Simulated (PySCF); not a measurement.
Run report: C2H5AlO, polarizability calculation

The run: polarizability calculation of C2H5AlO, SMILES [CH3][Al]1[CH2][O]1. Method and program: HF/cc-pVDZ, RHF (PySCF 2.14.0).

The geometry comes from this level: PBE0-D4/def2-TZVP.

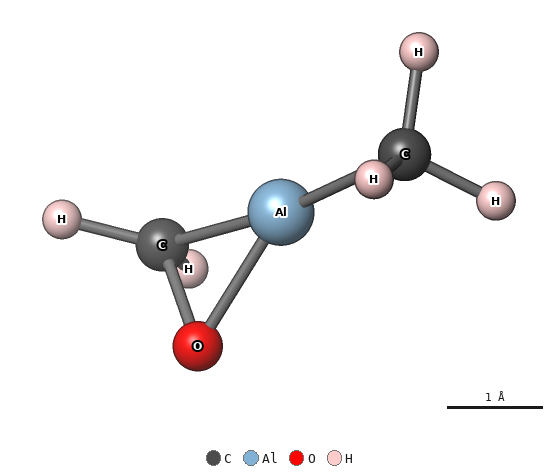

The structure as given in the input (ball-and-stick view, seen at a tilt). Sticks mark near contacts.

The input (job.py):
```python
import numpy
from pyscf import gto
from pyscf.prop.polarizability import rhf

mol = gto.M(
    atom='geometry.xyz',
    max_memory=40,
    basis='cc-pvdz',
    charge=0,
    verbose=3,
)

mf = mol.RHF()
mf.conv_tol = 1e-08
mf.max_cycle = 60
mf.direct_scf_tol = 1e-08
mf.kernel()

energy = mf.e_tot
print('E(%s) = %.9f' % ('HF', energy))
pol = rhf.Polarizability(mf)
alpha = pol.polarizability()
print('isotropic polarizability %.4f bohr^3' % (numpy.trace(alpha) / 3))
alpha_w = pol.polarizability_with_freq(freq=0.0774)
beta = pol.hyper_polarizability()
```

File geometry.xyz:
```
9

C     -0.670900     1.320200    -1.081500
Al     0.051300    -0.076700     0.044200
C      0.678700    -1.280200     1.349300
O      0.789300    -1.609500    -0.097900
H      0.039700     1.575000    -1.872100
H     -0.900200     2.226000    -0.517500
H     -1.591200     0.976800    -1.562100
H      0.038500    -1.980500     1.887700
H      1.653200    -1.197400     1.832800
```

Command:
```bash
OMP_NUM_THREADS=1 python job.py
```

Output:
```
converged SCF energy = -395.393412310504
E(HF) = -395.393412311
isotropic polarizability 45.0002 bohr^3
```

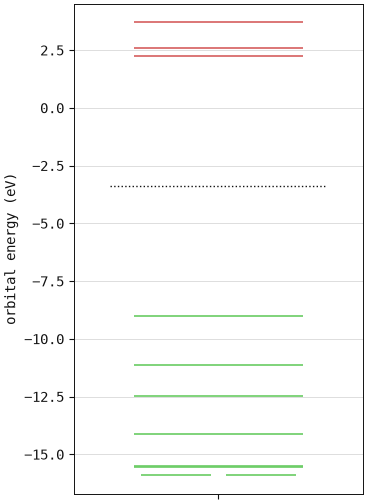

Orbital energies near the frontier; the dotted line parts filled from empty levels, and levels within 0.02 eV of each other stand side by side. Highest filled −9.01 eV, lowest empty 2.26 eV, 11.27 eV apart.

Results in brief:

- outcome: converged
- total energy: −395.393412 hartree
- basis functions: 85
- HOMO: −9.01 eV
- LUMO: 2.26 eV
- dipole moment: 3.80 D
- hardware: 1 thread of Arm Neoverse V1, 24 GiB of memory available, shared host
- wall time: 2.8 min
- peak memory: 0.12 GiB
